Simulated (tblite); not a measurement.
**C7H21FOSi3: geometry relaxation**

C7H21FOSi3, computed with GFN2-xTB geometry optimisation, gas phase (tblite 0.8.0).

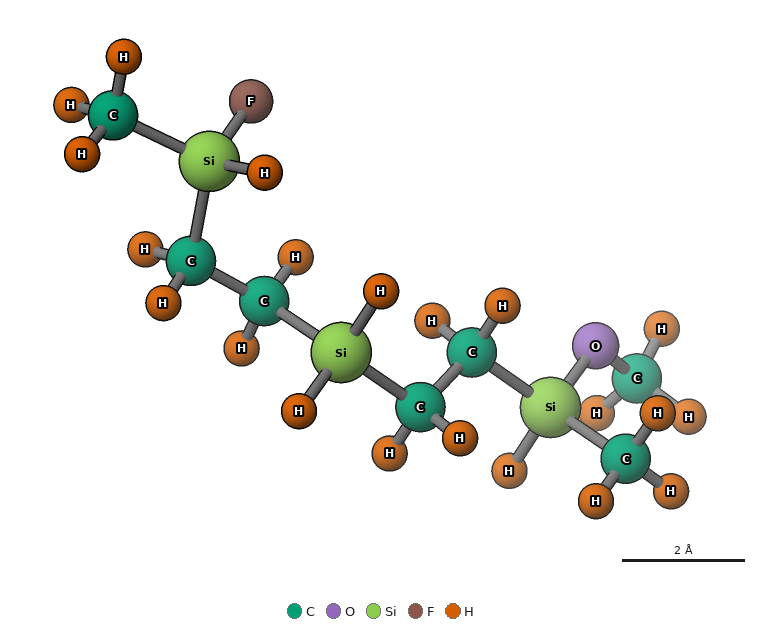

Fig. 1: The structure as given in the input (ball-and-stick view, seen at a tilt). Bond lengths as drawn: C–C 1.54 Å, C–H 1.08 to 1.11 Å, C–O 1.41 Å, C–Si 1.85 to 1.89 Å, F–Si 1.60 Å, H–Si 1.47 to 1.48 Å and O–Si 1.66 Å.

Summary:

```csv
quantity,value
outcome,converged
total energy,−1082.0677 eV
hardware,"1 CPU thread, shared host"
wall time,2.3 s
peak memory,0.24 GiB
```

Input:
```
{"job": {"xc": "GFN2-xTB", "basis": "xTB", "kind": "relax"}, "charge": 0, "multiplicity": 1}
C     -5.182600    -1.999800     0.790100
O     -3.989300    -1.279700     1.004800
Si    -3.360300    -0.347400    -0.218300
C     -4.323600     1.245600    -0.444200
C     -1.535700     0.024100     0.066100
C     -0.832700     0.753600    -1.096900
Si     0.996000     1.123200    -0.822400
C      1.993600    -0.462200    -0.606400
C      3.521100    -0.338400    -0.510100
Si     4.225300     0.299500     1.116500
C      6.071000     0.179000     1.138300
F      3.641200    -0.624200     2.290500
H     -5.084900    -2.718900    -0.014700
H     -5.427600    -2.553100     1.700200
H     -6.026400    -1.306300     0.584300
H     -3.485700    -1.129000    -1.462600
H     -3.938800     1.820500    -1.277900
H     -5.382900     1.029200    -0.621800
H     -4.252500     1.864800     0.466600
H     -1.444300     0.616300     0.986700
H     -1.039100    -0.925600     0.256400
H     -0.918800     0.166100    -2.013000
H     -1.323700     1.717500    -1.276800
H      1.148100     1.968500     0.381800
H      1.528300     1.871100    -1.983200
H      1.753700    -1.088400    -1.481800
H      1.601700    -1.007400     0.259700
H      3.894700     0.292400    -1.324100
H      3.946600    -1.332800    -0.665900
H      3.805800     1.703700     1.350500
H      6.411400    -0.850700     0.992800
H      6.518500     0.793200     0.351400
H      6.475100     0.527500     2.095400
```

The first line tells a small driver script what to run in tblite; the rest is the geometry in Å.

Launched with:
```bash
OMP_NUM_THREADS=1 python <driver script> task.json out
```

What the program printed:
```
step      E/eV     max force
  0   -1081.81035    1.369
  1   -1081.88888    0.407
  2   -1081.91013    0.257
  3   -1081.93135    0.326
  4   -1081.95242    0.373
  5   -1081.96687    0.251
  6   -1081.97686    0.206
  7   -1081.98505    0.175
  8   -1081.99241    0.202
  9   -1081.99903    0.189
 10   -1082.00418    0.155
 11   -1082.00803    0.119
 12   -1082.01144    0.138
 13   -1082.01484    0.146
 14   -1082.01827    0.175
 15   -1082.02179    0.172
 16   -1082.02544    0.154
 17   -1082.02900    0.143
 18   -1082.03199    0.098
 19   -1082.03427    0.085
 20   -1082.03606    0.081
 21   -1082.03768    0.079
 22   -1082.03923    0.088
 23   -1082.04058    0.074
 24   -1082.04174    0.061
 25   -1082.04280    0.070
 26   -1082.04379    0.072
 27   -1082.04465    0.069
 28   -1082.04541    0.055
 29   -1082.04617    0.050
 30   -1082.04706    0.058
 31   -1082.04805    0.057
 32   -1082.04893    0.063
 33   -1082.04965    0.053
 34   -1082.05032    0.048
 35   -1082.05105    0.057
 36   -1082.05182    0.058
 37   -1082.05245    0.039
 38   -1082.05245    0.039
 39   -1082.05268    0.030
 40   -1082.05317    0.036
 41   -1082.05333    0.033
 42   -1082.05371    0.030
 43   -1082.05400    0.040
 44   -1082.05439    0.041
 45   -1082.05475    0.034
 46   -1082.05513    0.036
 47   -1082.05547    0.034
 48   -1082.05584    0.039
 49   -1082.05620    0.038
 50   -1082.05655    0.036
 51   -1082.05687    0.031
 52   -1082.05719    0.034
 53   -1082.05754    0.041
 54   -1082.05788    0.033
 55   -1082.05818    0.035
 56   -1082.05847    0.035
 57   -1082.05879    0.044
 58   -1082.05920    0.049
 59   -1082.05966    0.039
 60   -1082.06011    0.037
 61   -1082.06050    0.041
 62   -1082.06087    0.042
 63   -1082.06124    0.044
 64   -1082.06157    0.038
 65   -1082.06185    0.034
 66   -1082.06210    0.030
 67   -1082.06237    0.036
 68   -1082.06267    0.039
 69   -1082.06295    0.032
 70   -1082.06318    0.027
 71   -1082.06337    0.029
 72   -1082.06357    0.036
 73   -1082.06377    0.036
 74   -1082.06397    0.030
 75   -1082.06418    0.038
 76   -1082.06443    0.037
 77   -1082.06471    0.038
 78   -1082.06497    0.031
 79   -1082.06516    0.029
 80   -1082.06531    0.025
 81   -1082.06545    0.024
 82   -1082.06558    0.027
 83   -1082.06569    0.024
 84   -1082.06576    0.015
 85   -1082.06582    0.017
 86   -1082.06588    0.019
 87   -1082.06593    0.016
 88   -1082.06597    0.012
 89   -1082.06601    0.014
 90   -1082.06605    0.016
 91   -1082.06609    0.015
 92   -1082.06613    0.012
 93   -1082.06617    0.014
 94   -1082.06621    0.017
 95   -1082.06625    0.016
 96   -1082.06629    0.011
 97   -1082.06632    0.013
 98   -1082.06636    0.014
 99   -1082.06642    0.020
100   -1082.06648    0.019
101   -1082.06654    0.011
102   -1082.06659    0.016
103   -1082.06663    0.014
104   -1082.06668    0.014
105   -1082.06671    0.010
106   -1082.06674    0.008
107   -1082.06676    0.012
108   -1082.06678    0.014
109   -1082.06680    0.011
110   -1082.06682    0.009
111   -1082.06684    0.009
112   -1082.06687    0.014
113   -1082.06690    0.015
114   -1082.06694    0.011
115   -1082.06697    0.012
116   -1082.06701    0.016
117   -1082.06706    0.020
118   -1082.06712    0.020
119   -1082.06718    0.017
120   -1082.06725    0.017
121   -1082.06733    0.021
122   -1082.06739    0.017
123   -1082.06743    0.010
124   -1082.06746    0.010
125   -1082.06749    0.013
126   -1082.06752    0.013
127   -1082.06754    0.011
128   -1082.06756    0.007
129   -1082.06758    0.013
130   -1082.06759    0.017
131   -1082.06761    0.013
132   -1082.06762    0.005
133   -1082.06763    0.005
134   -1082.06763    0.007
135   -1082.06764    0.008
136   -1082.06765    0.006
137   -1082.06766    0.005
138   -1082.06766    0.005
139   -1082.06767    0.005
140   -1082.06767    0.005
141   -1082.06768    0.003
```

Trajectory as extended XYZ (Å, eV, eV/Å), 3 of the 12 frames kept, from step=0 to step=141:
```
33
Properties=species:S:1:pos:R:3:forces:R:3 step=0 energy=-1081.81035
C    -5.1826   -1.9998    0.7901   -0.3310   0.5000   0.5490
O    -3.9893   -1.2797    1.0048   -0.0110   0.0820  -0.6740
Si   -3.3603   -0.3474   -0.2183   -0.0930  -0.6760  -0.0520
C    -4.3236    1.2456   -0.4442   -0.4560   0.4400   0.4410
C    -1.5357    0.0241    0.0661    0.2800   0.1440   0.2490
C    -0.8327    0.7536   -1.0969   -0.4520  -0.0530   0.1880
Si    0.9960    1.1232   -0.8224    0.4890   0.5790   0.3660
C     1.9936   -0.4622   -0.6064   -0.0330  -0.4380  -0.1990
C     3.5211   -0.3384   -0.5101   -0.1970  -0.0600  -0.1940
Si    4.2253    0.2995    1.1165   -0.9170   0.9840  -0.2570
C     6.0710    0.1790    1.1383    1.1370  -0.0800   0.1030
F     3.6412   -0.6242    2.2905   -0.1600  -0.1600   0.3500
H    -5.0849   -2.7189   -0.0147    0.0560   0.0340  -0.2710
H    -5.4276   -2.5531    1.7002    0.1410   0.1010   0.0560
H    -6.0264   -1.3063    0.5843    0.4480  -0.3740  -0.0330
H    -3.4857   -1.1290   -1.4626    0.0000  -0.0620  -0.0720
H    -3.9388    1.8205   -1.2779   -0.1060   0.0690   0.0140
H    -5.3829    1.0292   -0.6218    0.2610   0.2280   0.0060
H    -4.2525    1.8648    0.4666   -0.1120  -0.1730  -0.4630
H    -1.4443    0.6163    0.9867    0.1700  -0.0880  -0.2400
H    -1.0391   -0.9256    0.2564    0.2090   0.0390   0.0250
H    -0.9188    0.1661   -2.0130   -0.2580   0.0240   0.0590
H    -1.3237    1.7175   -1.2768   -0.0920  -0.2890  -0.0200
H     1.1481    1.9685    0.3818   -0.0300  -0.0450  -0.1250
H     1.5283    1.8711   -1.9832   -0.0780  -0.0640   0.0690
H     1.7537   -1.0884   -1.4818    0.1220   0.0110   0.1840
H     1.6017   -1.0074    0.2597    0.2100   0.0380  -0.0560
H     3.8947    0.2924   -1.3241   -0.1430  -0.1330   0.0400
H     3.9466   -1.3328   -0.6659    0.0270  -0.0730  -0.1350
H     3.8058    1.7037    1.3505    0.0220  -0.4280   0.1220
H     6.4114   -0.8507    0.9928    0.0140   0.2300   0.0340
H     6.5185    0.7932    0.3514   -0.0680  -0.1850   0.2110
H     6.4751    0.5275    2.0954   -0.0470  -0.1210  -0.2740
33
Properties=species:S:1:pos:R:3:forces:R:3 step=76 energy=-1082.06443
C    -5.0852   -1.9317    0.9215    0.0000  -0.0040   0.0070
O    -3.8173   -1.3784    0.7389   -0.0090   0.0090  -0.0260
Si   -3.3406   -0.3801   -0.4594    0.0330  -0.0010  -0.0170
C    -4.3811    1.2149   -0.5151    0.0120  -0.0110   0.0040
C    -1.5254   -0.0398   -0.0330    0.0190   0.0090   0.0000
C    -0.8169    0.7740   -1.1158    0.0010  -0.0010   0.0020
Si    1.0064    1.1379   -0.7025   -0.0310   0.0180   0.0000
C     1.9605   -0.5008   -0.5659   -0.0080   0.0000   0.0030
C     3.4849   -0.3624   -0.5412    0.0130   0.0060   0.0060
Si    4.1889    0.3486    1.0705    0.0210   0.0010   0.0140
C     6.0757    0.1790    1.1444   -0.0120   0.0000  -0.0040
F     3.5932   -0.5472    2.2854    0.0000  -0.0020  -0.0090
H    -5.3013   -2.6621    0.1379   -0.0050   0.0130  -0.0050
H    -5.1020   -2.4324    1.8897    0.0130  -0.0020   0.0170
H    -5.8586   -1.1606    0.9028    0.0050  -0.0020  -0.0010
H    -3.4789   -1.0491   -1.7670    0.0080  -0.0120  -0.0040
H    -4.0259    1.9006   -1.2776   -0.0100  -0.0030   0.0060
H    -5.4241    0.9985   -0.7337    0.0060   0.0190  -0.0020
H    -4.3472    1.7377    0.4378   -0.0080   0.0060  -0.0040
H    -1.4544    0.4952    0.9148   -0.0010  -0.0060   0.0060
H    -0.9989   -0.9836    0.1087   -0.0090   0.0000   0.0010
H    -0.8873    0.2422   -2.0660   -0.0180   0.0110   0.0080
H    -1.3451    1.7176   -1.2573   -0.0050  -0.0200  -0.0040
H     1.0720    1.8914    0.5560    0.0090   0.0120   0.0140
H     1.5990    1.9583   -1.7734   -0.0040  -0.0080  -0.0010
H     1.6812   -1.1342   -1.4128    0.0020  -0.0130  -0.0080
H     1.6417   -1.0337    0.3309    0.0030  -0.0190   0.0090
H     3.8027    0.2504   -1.3859   -0.0050   0.0050  -0.0090
H     3.9269   -1.3512   -0.7021    0.0050  -0.0060   0.0020
H     3.7342    1.6962    1.3888   -0.0010   0.0040  -0.0040
H     6.3942   -0.8502    0.9998   -0.0110   0.0120   0.0050
H     6.5594    0.7825    0.3827   -0.0070  -0.0060   0.0130
H     6.4521    0.5043    2.1102   -0.0060  -0.0070  -0.0190
33
Properties=species:S:1:pos:R:3:forces:R:3 step=141 energy=-1082.06768
C    -5.0827   -1.9075    0.9572    0.0010   0.0000   0.0000
O    -3.8049   -1.3977    0.7277    0.0000   0.0010  -0.0010
Si   -3.3240   -0.4142   -0.4796    0.0000   0.0010  -0.0010
C    -4.3500    1.1896   -0.5530    0.0000   0.0000   0.0010
C    -1.5100   -0.0801   -0.0482   -0.0020   0.0000   0.0000
C    -0.8247    0.7911   -1.0994   -0.0020  -0.0020   0.0010
Si    0.9980    1.1532   -0.6904   -0.0020   0.0000  -0.0010
C     1.9500   -0.4885   -0.5646    0.0000  -0.0010  -0.0010
C     3.4744   -0.3464   -0.5449    0.0000   0.0000  -0.0010
Si    4.1769    0.3706    1.0644   -0.0010   0.0010   0.0000
C     6.0576    0.1634    1.1513    0.0020  -0.0010   0.0000
F     3.5559   -0.5040    2.2817   -0.0020   0.0000   0.0000
H    -5.3982   -2.5478    0.1300    0.0000  -0.0010  -0.0010
H    -5.0523   -2.4953    1.8751   -0.0010  -0.0010   0.0010
H    -5.8108   -1.1010    1.0695   -0.0010   0.0010   0.0020
H    -3.4615   -1.0990   -1.7792    0.0010   0.0000   0.0000
H    -3.9640    1.8806   -1.2954   -0.0020  -0.0020  -0.0010
H    -5.3871    0.9879   -0.8092    0.0000   0.0010   0.0020
H    -4.3439    1.7031    0.4057   -0.0010   0.0010   0.0000
H    -1.4344    0.4070    0.9247    0.0000  -0.0010  -0.0010
H    -0.9751   -1.0254    0.0407   -0.0010   0.0020   0.0010
H    -0.9054    0.3040   -2.0722    0.0020   0.0010   0.0000
H    -1.3654    1.7333   -1.1904    0.0010  -0.0010   0.0000
H     1.0756    1.9048    0.5695    0.0000  -0.0010   0.0010
H     1.5854    1.9729   -1.7643    0.0020   0.0020  -0.0010
H     1.6693   -1.1188   -1.4138   -0.0010  -0.0010  -0.0010
H     1.6365   -1.0276    0.3309    0.0020  -0.0010   0.0000
H     3.7868    0.2649   -1.3929    0.0010   0.0020   0.0000
H     3.9191   -1.3344   -0.7040    0.0000   0.0000   0.0000
H     3.7443    1.7296    1.3640    0.0000   0.0030   0.0000
H     6.3531   -0.8734    1.0151    0.0010  -0.0020   0.0010
H     6.5586    0.7513    0.3893    0.0010   0.0000  -0.0010
H     6.4357    0.4858    2.1166    0.0010   0.0000   0.0020
```

Hardware used: one thread of Intel Xeon 6985P-C. The machine was shared with other jobs.
